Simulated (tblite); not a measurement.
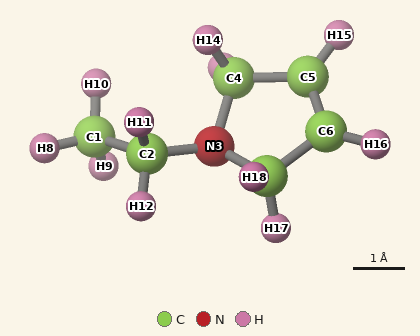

*The starting structure (ball-and-stick view, seen at a tilt; atoms are numbered from 1 in the order of the input).*

Bond lengths as drawn: C–C 1.32 to 1.52 Å, C–H 1.08 to 1.11 Å and C–N 1.44 to 1.46 Å.

C6H11N: molecular dynamics

C6H11N, computed with GFN2-xTB Langevin dynamics, gas phase (tblite 0.8.0).

It belongs to a series of runs on one base structure; here: H on N replaced by C2H5.

### Input file
```
{"job": {"kind": "md", "xc": "GFN2-xTB", "basis": "xTB", "temperature": 200, "steps": 2000, "every": 50}, "charge": 0, "multiplicity": 1}
C      2.386414     0.355248    -0.126001
C      1.220000    -0.593943    -0.373814
N      0.041606    -0.175632     0.347844
C     -0.545533     1.086002    -0.089223
C     -2.012092     0.897910     0.144660
C     -2.276023    -0.364186     0.430271
C     -1.018473    -1.175468     0.416636
H      3.292565    -0.040481    -0.577908
H      2.544735     0.468213     0.942744
H      2.187997     1.334770    -0.552411
H      1.029735    -0.671383    -1.463097
H      1.488331    -1.589600    -0.009654
H     -0.135114     1.915989     0.496507
H     -0.351605     1.296808    -1.157208
H     -2.710808     1.710860     0.060620
H     -3.236362    -0.805578     0.627962
H     -0.896730    -1.782657     1.321341
H     -1.017401    -1.860553    -0.450923
```

The first line tells a small driver script what to run in tblite; the rest is the geometry in Å.

Launched with:
```bash
OMP_NUM_THREADS=1 python <driver script> task.json out
```

### Log
```
t/fs     T/K      E/eV
    0.0   169.6   -581.00356
   25.0   112.0   -580.80914
   50.0   100.9   -580.76039
   75.0   133.3   -580.68426
  100.0   142.3   -580.71360
  125.0   196.2   -580.68914
  150.0   154.9   -580.54603
  175.0   165.7   -580.59546
  200.0   156.8   -580.59940
  225.0   147.1   -580.52827
  250.0   158.7   -580.62048
  275.0   131.3   -580.63847
  300.0   169.6   -580.67204
  325.0   193.6   -580.64108
  350.0   173.5   -580.68172
  375.0   168.0   -580.68506
  400.0   134.3   -580.71068
  425.0   166.7   -580.67793
  450.0   134.0   -580.68879
  475.0   163.9   -580.74818
  500.0   175.4   -580.74564
  525.0   165.5   -580.65373
  550.0   193.7   -580.71489
  575.0   160.1   -580.54833
  600.0   239.1   -580.67223
  625.0   141.2   -580.48446
  650.0   230.8   -580.61925
  675.0   165.9   -580.58115
  700.0   217.1   -580.50833
  725.0   214.8   -580.55596
  750.0   134.4   -580.55042
  775.0   173.7   -580.52387
  800.0   205.3   -580.66675
  825.0   205.2   -580.69806
  850.0   195.8   -580.57335
  875.0   208.3   -580.52994
  900.0   201.2   -580.54686
  925.0   224.8   -580.48657
  950.0   188.7   -580.53065
  975.0   230.1   -580.62823
 1000.0   175.3   -580.56057
```

### Trajectory as extended XYZ (Å, eV, eV/Å), 12 of the 41 frames kept, from step=0 to step=40
```
18
Properties=species:S:1:pos:R:3:forces:R:3 step=0 time_fs=0.0 energy=-581.00356 temperature=169.6
C     2.3864    0.3552   -0.1260   -0.0004   0.0023  -0.0051
C     1.2200   -0.5939   -0.3738   -0.0016  -0.0002   0.0036
N     0.0416   -0.1756    0.3478   -0.0009   0.0003  -0.0021
C    -0.5455    1.0860   -0.0892   -0.0003   0.0006  -0.0040
C    -2.0121    0.8979    0.1447    0.0023  -0.0015   0.0022
C    -2.2760   -0.3642    0.4303    0.0022  -0.0039   0.0003
C    -1.0185   -1.1755    0.4166   -0.0004   0.0002   0.0016
H     3.2926   -0.0405   -0.5779   -0.0008  -0.0056  -0.0017
H     2.5447    0.4682    0.9427    0.0032   0.0011   0.0065
H     2.1880    1.3348   -0.5524   -0.0028   0.0080  -0.0024
H     1.0297   -0.6714   -1.4631    0.0013   0.0070   0.0033
H     1.4883   -1.5896   -0.0097   -0.0021  -0.0073   0.0010
H    -0.1351    1.9160    0.4965   -0.0004  -0.0033   0.0004
H    -0.3516    1.2968   -1.1572   -0.0024  -0.0007  -0.0009
H    -2.7108    1.7109    0.0606    0.0022  -0.0004  -0.0015
H    -3.2364   -0.8056    0.6280    0.0066   0.0024   0.0013
H    -0.8967   -1.7827    1.3213   -0.0077   0.0002  -0.0049
H    -1.0174   -1.8606   -0.4509    0.0019   0.0009   0.0025
18
Properties=species:S:1:pos:R:3:forces:R:3 step=4 time_fs=100.0 energy=-580.71360 temperature=142.3
C     2.2882    0.2382    0.3803    0.3945  -0.0544  -2.1148
C     1.2496   -0.7142   -0.2066    0.0100  -0.7374   0.0923
N    -0.0119   -0.2888    0.3361   -0.0347   1.2839  -0.3607
C    -0.5452    0.9516   -0.2231    0.8586   0.5597  -0.9164
C    -2.0012    0.8608   -0.0644   -1.2978   0.3234   0.3347
C    -2.3359   -0.3713    0.2546   -0.1076  -0.2075   0.1661
C    -1.0961   -1.1990    0.3319   -0.6329  -1.0618   0.9543
H     3.3152   -0.0247    0.0986   -0.3007   0.0363  -0.0471
H     2.2211    0.2732    1.4207   -0.2126  -0.0273   1.4877
H     2.0333    1.2127   -0.0385    0.4031   0.0741   0.1968
H     1.2212   -0.7125   -1.3197    0.2639   0.2137   0.1720
H     1.4437   -1.7784    0.0753   -0.1393   0.7014   0.1100
H    -0.1649    1.8049    0.3143    0.3700   0.4653   0.2482
H    -0.3016    1.1161   -1.3220    0.0274  -0.2483   0.6360
H    -2.7070    1.6950   -0.1143    0.5777  -0.2865  -0.2332
H    -3.3210   -0.7577    0.4466    0.0713  -0.0765  -0.0185
H    -1.0367   -1.7692    1.2658   -0.2517  -0.2612   0.1404
H    -1.0662   -1.9077   -0.4742    0.0008  -0.6969  -0.8477
18
Properties=species:S:1:pos:R:3:forces:R:3 step=7 time_fs=175.0 energy=-580.59546 temperature=165.7
C     2.3355   -0.0193    0.5898    0.6326   0.1751  -1.3642
C     1.2167   -0.8805    0.0595   -0.8966   0.1271   0.0347
N    -0.0985   -0.3328    0.3710    1.7192   0.0046   0.3949
C    -0.4859    0.9177   -0.2118   -1.0457   0.3739  -0.1110
C    -1.9885    0.7420   -0.2929   -1.1220  -0.6980  -0.6146
C    -2.3296   -0.5186    0.0271   -0.3180   1.2206  -0.2429
C    -1.1504   -1.3027    0.3316    1.3668  -1.0176  -0.1129
H     3.2893   -0.5289    0.3556   -0.3844   0.3222   0.4880
H     2.1658    0.1297    1.6253    0.2515   0.1517   0.8521
H     2.3628    0.9569    0.0743   -0.0846  -0.3879   0.2749
H     1.3488   -1.0566   -1.0253   -0.0770  -0.0509   0.0542
H     1.1954   -1.8292    0.5940    0.4178  -0.2649  -0.1539
H    -0.2830    1.7883    0.4696    0.2562  -0.5833  -0.5997
H    -0.0554    1.0810   -1.2320   -0.0977   0.1482   0.4991
H    -2.6648    1.5077   -0.7224    0.6236  -0.5590   0.6247
H    -3.2093   -1.1175    0.1149   -0.8377   0.6851  -0.3052
H    -1.1506   -1.8537    1.2836   -0.2706   0.0383   0.0237
H    -0.9834   -2.0830   -0.4695   -0.1333   0.3147   0.2578
18
Properties=species:S:1:pos:R:3:forces:R:3 step=11 time_fs=275.0 energy=-580.63847 temperature=131.3
C     2.3850   -0.1594    0.7218   -0.7327  -1.2450  -0.5400
C     1.2164   -0.9688    0.0883    0.3292   0.1231  -1.3987
N    -0.0445   -0.3983    0.4566    0.6026   0.9815  -0.0413
C    -0.3865    0.9177   -0.1204   -0.2637  -0.2390   0.5791
C    -1.8347    0.7540   -0.4153   -0.9659  -0.1367  -0.6065
C    -2.2644   -0.4768   -0.1989   -0.7787  -0.1513   0.3808
C    -1.1755   -1.2777    0.3841    0.2804  -1.4411  -0.2164
H     3.3103   -0.6696    0.5125    0.4037   0.2017  -0.4802
H     2.2635   -0.2543    1.7690   -0.2599   0.1341   1.1645
H     2.3905    0.8920    0.4775    0.0247  -0.0819  -0.3944
H     1.3254   -1.0836   -1.0702    0.0509   0.6040   1.1410
H     1.1865   -2.0224    0.3976    0.4020   0.3145   0.4684
H    -0.1954    1.7351    0.5980   -0.1102  -0.2836   0.1044
H     0.1708    1.1966   -1.0107    0.2644  -0.2537  -0.4313
H    -2.5004    1.4593   -0.8734    0.3108   0.6028  -0.0195
H    -3.2681   -0.9109   -0.3381    0.7412   0.5120   0.0244
H    -1.3739   -1.6456    1.4082   -0.2212  -0.1094  -0.2884
H    -0.9845   -2.1725   -0.2860   -0.0777   0.4680   0.5541
18
Properties=species:S:1:pos:R:3:forces:R:3 step=15 time_fs=375.0 energy=-580.68506 temperature=168.0
C     2.5887   -0.4076    0.9027   -0.1714   0.2595   0.8952
C     1.4129   -1.1949    0.3624   -0.7385   1.0578   0.3948
N     0.1322   -0.4981    0.5885    0.9181   0.8973  -0.3367
C    -0.0495    0.7618   -0.2047    0.7349  -0.7646   1.3344
C    -1.4843    0.7021   -0.5856   -0.2779   0.7873  -0.3260
C    -2.0197   -0.4819   -0.3205    0.4143   1.3487   0.1349
C    -1.0231   -1.3385    0.3631    0.2570   0.1836  -0.7203
H     3.5026   -0.9744    0.9430    0.1188  -0.5431   0.1434
H     2.3263   -0.0498    1.8939    0.1555  -0.1024   0.2385
H     2.8392    0.4639    0.3346   -0.2362   0.4967  -0.6221
H     1.6257   -1.3529   -0.6762   -0.1947  -0.4100  -1.0506
H     1.2689   -2.1249    0.8755    0.3802  -0.6342   0.2915
H     0.2644    1.5764    0.4972   -0.4566  -0.1997  -0.7549
H     0.5987    0.7866   -1.1010   -0.0919   0.0336   0.1787
H    -1.9047    1.5956   -1.0606   -0.0882  -0.6912   0.1479
H    -3.0039   -0.8041   -0.5193   -0.6750  -0.2074  -0.1351
H    -1.4133   -1.7727    1.2665    0.0017  -0.2843   0.4988
H    -0.7335   -2.0823   -0.3571   -0.0502  -1.2276  -0.3122
18
Properties=species:S:1:pos:R:3:forces:R:3 step=18 time_fs=450.0 energy=-580.68879 temperature=134.0
C     2.4854   -0.6245    1.0728    1.3637   0.0701   0.7860
C     1.3716   -1.4109    0.4421   -0.7512   1.1207  -0.2556
N     0.1832   -0.5681    0.5088   -0.8615  -1.7291   0.2646
C     0.1722    0.6185   -0.2983   -0.0914   0.6267   0.3152
C    -1.3053    0.8547   -0.5422    0.0611  -1.1198   0.1778
C    -2.0171   -0.2263   -0.1646    1.7152   1.1374  -0.3079
C    -1.0745   -1.3296    0.2871   -0.1550   0.9244   0.2500
H     3.4228   -1.2125    1.0955   -0.3934   0.2252  -0.0793
H     2.1934   -0.4555    2.1132    0.1724   0.2409  -0.1474
H     2.7350    0.3574    0.6025   -0.5071  -0.9254   0.1895
H     1.6133   -1.6681   -0.5790    0.1912  -0.1825  -0.8066
H     1.1278   -2.3281    0.9606    0.2366  -0.1739   0.3900
H     0.5724    1.4572    0.3074   -0.0098  -0.1421  -0.2486
H     0.8398    0.5061   -1.1829   -0.5992   0.1876  -0.0940
H    -1.6558    1.8040   -0.9305   -0.0227  -0.3797   0.0714
H    -3.0622   -0.2957   -0.2879   -0.6971  -0.3290   0.1599
H    -1.3474   -1.9017    1.2078    0.0286   0.6713  -0.4799
H    -1.0382   -2.0594   -0.5295    0.3196  -0.2228  -0.1849
18
Properties=species:S:1:pos:R:3:forces:R:3 step=22 time_fs=550.0 energy=-580.71489 temperature=193.7
C     2.3952   -0.6351    1.2731    0.4016   0.4188  -0.7131
C     1.3765   -1.3475    0.3675    0.0456   0.0407  -0.0645
N     0.1553   -0.5569    0.3944   -0.6242  -0.4659   0.5593
C     0.1267    0.6935   -0.3383    0.5336  -0.5309  -0.2277
C    -1.3179    0.9533   -0.5593   -1.2017  -0.8030  -0.0304
C    -2.0534   -0.1526   -0.3147    1.3955   1.4394  -0.5392
C    -1.1129   -1.2189    0.1521   -0.3080  -1.0805  -0.3598
H     3.2906   -1.2554    1.4701   -0.6643   0.3176   0.0306
H     1.8654   -0.3412    2.1810    0.3683  -0.2201  -0.0281
H     2.7369    0.2919    0.7659   -0.1124  -0.5074   0.3870
H     1.7296   -1.4062   -0.6967    0.1223  -0.2551   0.5712
H     1.2522   -2.3835    0.7889   -0.3962   0.9456  -0.5699
H     0.6617    1.4536    0.2111    0.0640   0.4415   0.2524
H     0.6381    0.5845   -1.3226   -0.0522   0.1243  -0.0363
H    -1.6630    1.9047   -0.9418    0.0128  -0.2073   0.0701
H    -3.0834   -0.3310   -0.5775    0.1185   0.0835   0.3652
H    -1.4910   -1.7003    1.0816    0.3057  -0.0244  -0.5126
H    -1.0489   -1.9863   -0.6932   -0.0089   0.2831   0.8458
18
Properties=species:S:1:pos:R:3:forces:R:3 step=25 time_fs=625.0 energy=-580.48446 temperature=141.2
C     2.4408   -0.6736    1.2143   -1.8290   1.7908  -0.6831
C     1.3054   -1.2833    0.3933    1.0010   0.2398  -1.2727
N     0.1111   -0.5166    0.5466   -0.8371  -1.2765  -0.3814
C     0.0608    0.7062   -0.2023    0.8530   0.9613  -0.0534
C    -1.3623    0.8267   -0.5544   -1.8382  -0.6106  -0.5029
C    -2.0235   -0.3263   -0.3774    0.9703   1.5759  -0.8578
C    -1.1009   -1.3132    0.1407    1.1325  -0.7770   1.6993
H     3.2718   -1.2685    1.1678    1.8798  -1.6109   0.3832
H     2.0960   -0.4194    2.2190    0.2325  -0.2649  -0.2121
H     2.7183    0.2444    0.6882   -0.0312   0.2271   0.3595
H     1.6443   -1.3078   -0.7261   -0.3245   0.0446   1.1276
H     1.1531   -2.3212    0.6509   -0.2570  -0.2283   0.3908
H     0.4785    1.5997    0.3370   -0.4177  -0.7648  -0.0513
H     0.6806    0.6088   -1.1161   -0.0348   0.1846  -0.2562
H    -1.8827    1.6528   -0.9986    0.4241   0.5323   0.0632
H    -3.0135   -0.5508   -0.6639   -0.6982  -0.0531  -0.0394
H    -1.4641   -1.6633    1.1122   -0.1975  -0.6823  -0.0648
H    -0.9010   -2.1912   -0.5313   -0.0281   0.7118   0.3512
18
Properties=species:S:1:pos:R:3:forces:R:3 step=29 time_fs=725.0 energy=-580.55596 temperature=214.8
C     2.5500   -0.5877    0.9960    0.1844  -0.4160   0.4395
C     1.3905   -1.1121    0.1646   -0.4969  -1.7653   1.2667
N     0.1006   -0.6168    0.6127    0.6886  -0.1691  -0.1610
C    -0.1330    0.7335    0.0933    0.9269  -0.2199   1.0312
C    -1.4277    0.6685   -0.5690   -1.7721  -0.5481  -0.7331
C    -1.9508   -0.5593   -0.4340   -0.7735   0.1980  -0.8124
C    -1.1015   -1.4696    0.3759    0.7487   2.3573   1.2009
H     3.4619   -1.0856    0.6844    0.1673   0.0905  -0.2751
H     2.4178   -0.8926    2.0416   -0.2136   0.3036  -0.2078
H     2.6890    0.4732    0.9549   -0.0182   0.5028  -0.1094
H     1.5750   -1.0896   -0.9090   -0.0310   0.4702  -0.3017
H     1.3749   -2.1805    0.4536   -0.0527  -0.0296  -0.3950
H     0.0015    1.4250    0.9466   -0.5710   0.0934  -0.2383
H     0.6568    0.9858   -0.5988    0.3861   0.2686  -0.5405
H    -1.8250    1.5053   -1.1678    0.1546  -0.6650   0.5704
H    -2.8848   -1.0076   -0.8056    0.4748   0.7710  -0.0086
H    -1.5745   -1.5764    1.3705    0.0627  -0.3654  -0.1732
H    -0.8629   -2.4155   -0.0309    0.1347  -0.8768  -0.5525
18
Properties=species:S:1:pos:R:3:forces:R:3 step=33 time_fs=825.0 energy=-580.69806 temperature=205.2
C     2.6272   -0.4719    0.9802    0.6427  -0.0461  -0.2789
C     1.4725   -1.1741    0.2808    0.7427  -0.4659  -1.1239
N     0.1897   -0.6405    0.5054   -2.0087  -0.1661   1.1001
C    -0.0554    0.6841   -0.0495   -0.2647  -1.0775  -1.0053
C    -1.4622    0.6241   -0.6022    0.4297   0.0674   0.4912
C    -1.9399   -0.5922   -0.4853    0.9221  -0.5831   0.2739
C    -0.9447   -1.5296    0.1436    0.3992   0.9678  -0.3772
H     3.6194   -0.8754    0.7013   -0.6772  -0.3160   0.1723
H     2.5308   -0.4675    2.0473   -0.1263  -0.2618   0.5086
H     2.6982    0.5533    0.6769   -0.2885   0.6952  -0.2338
H     1.6372   -1.0811   -0.8149    0.5929  -0.3728  -0.1838
H     1.4314   -2.2374    0.5312    0.2398   0.0372   0.1293
H     0.1237    1.3807    0.7259   -0.0100   1.0923   0.5935
H     0.6515    0.8224   -0.8785    0.0942   0.5036  -0.1899
H    -2.0239    1.4267   -1.0223    0.1964   0.5041  -0.0965
H    -2.8490   -0.9657   -0.8510   -0.9580  -0.2624  -0.2383
H    -1.3660   -1.9962    1.0172   -0.0808  -0.2502   0.5831
H    -0.6679   -2.3208   -0.5607    0.1544  -0.0657  -0.1243
18
Properties=species:S:1:pos:R:3:forces:R:3 step=36 time_fs=900.0 energy=-580.54686 temperature=201.2
C     2.5719   -0.3171    0.9571   -1.0821  -1.0797   1.5521
C     1.5098   -1.3197    0.5253   -0.0767   0.3447  -0.8616
N     0.1935   -0.7596    0.4171   -0.1765   1.9908  -0.3396
C     0.0358    0.6025   -0.2107    1.7349  -1.0446   1.4751
C    -1.4096    0.6658   -0.3212   -1.1191  -0.2925  -0.9010
C    -1.9620   -0.5411   -0.3498    0.8354   0.0540   0.3449
C    -0.8956   -1.5671   -0.0875    0.3772  -0.4161   0.7168
H     3.4458   -0.8518    1.2653    0.7458  -0.3134  -0.3614
H     2.2260    0.1169    1.9016   -0.0742   0.5853  -0.4952
H     2.7342    0.3345    0.1610    0.5210   1.3153  -0.6973
H     1.7815   -1.7501   -0.4443    0.4040  -0.3550  -0.2551
H     1.4877   -2.0788    1.2692   -0.2455  -0.9885   0.5569
H     0.4972    1.3610    0.4536   -0.3395  -0.3025  -0.1588
H     0.5340    0.7109   -1.1871   -0.0267  -0.1705  -0.1599
H    -1.8619    1.5903   -0.5763   -0.5281   0.4877   0.0274
H    -2.9670   -0.8217   -0.5283   -0.5556  -0.0215   0.0038
H    -1.0936   -2.2903    0.7351   -0.4042   0.1262  -0.6115
H    -0.6606   -2.1339   -1.0177    0.0100   0.0805   0.1646
18
Properties=species:S:1:pos:R:3:forces:R:3 step=40 time_fs=1000.0 energy=-580.56057 temperature=175.3
C     2.7189   -0.5755    0.9640    0.0699  -0.8937  -1.6881
C     1.6326   -1.1756    0.0361    0.1236   0.6038   0.4164
N     0.3017   -0.7258    0.3448   -1.4535   0.0139  -0.3614
C    -0.0151    0.6707   -0.0388    0.7606  -0.3306   1.9572
C    -1.4583    0.7036   -0.3403   -0.1559   0.1019  -0.0234
C    -1.9279   -0.5219   -0.3955   -0.2710  -1.1594  -0.1165
C    -0.8749   -1.5639   -0.1125    1.2229   0.5694   0.6576
H     3.6832   -0.9664    0.5660   -0.5694  -0.2647   1.0134
H     2.4075   -0.8161    1.9479    0.5268  -0.2143   0.8814
H     2.8385    0.4682    0.8328   -0.3994   1.1266   0.0385
H     1.9403   -0.9369   -0.9653    0.0251   0.1745  -1.1091
H     1.6715   -2.2418    0.1478   -0.0971  -0.6618   0.1258
H     0.2451    1.3011    0.8686   -0.1614  -0.2599  -1.0170
H     0.5394    0.9763   -0.9006    0.7205   0.4734  -0.6095
H    -1.9603    1.6432   -0.5189   -0.0555  -0.2451   0.0645
H    -2.9417   -0.8463   -0.5724    0.0419   0.1266  -0.1041
H    -1.1504   -2.2593    0.6835   -0.2242   0.2731   0.5160
H    -0.6042   -2.2757   -0.9042   -0.1039   0.5662  -0.6419
```

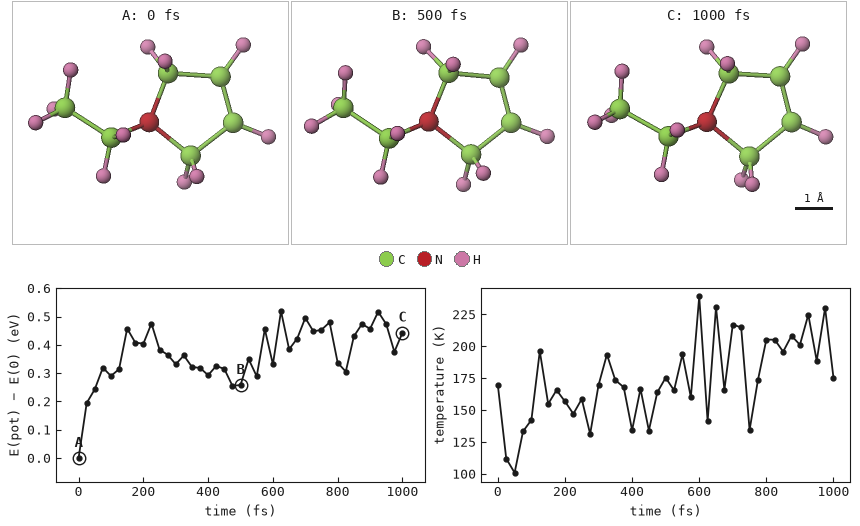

*Frames of the molecular dynamics (ball-and-stick, seen at a tilt) above the curves, on which the letters mark them.*

The trajectory kept here has 41 frames over 1000 fs. The temperature starts at 170 K, ranges from 101 to 239 K and averages 193 K over the second half. The potential energy ends 0.443 eV above its first value. After an unweighted best fit of the last frame on the first, the root-mean-square displacement is 0.13 Å, and H18 has moved furthest (0.25 Å).

### Summary

```csv
quantity,value
outcome,finished
mean temperature over the second half,193 K
trajectory,"41 frames kept, 1000 fs"
hardware,"1 CPU thread, shared host"
wall time,16 s
peak memory,0.18 GiB
```

Hardware: one thread of Arm Neoverse N1. The machine was shared with other jobs.
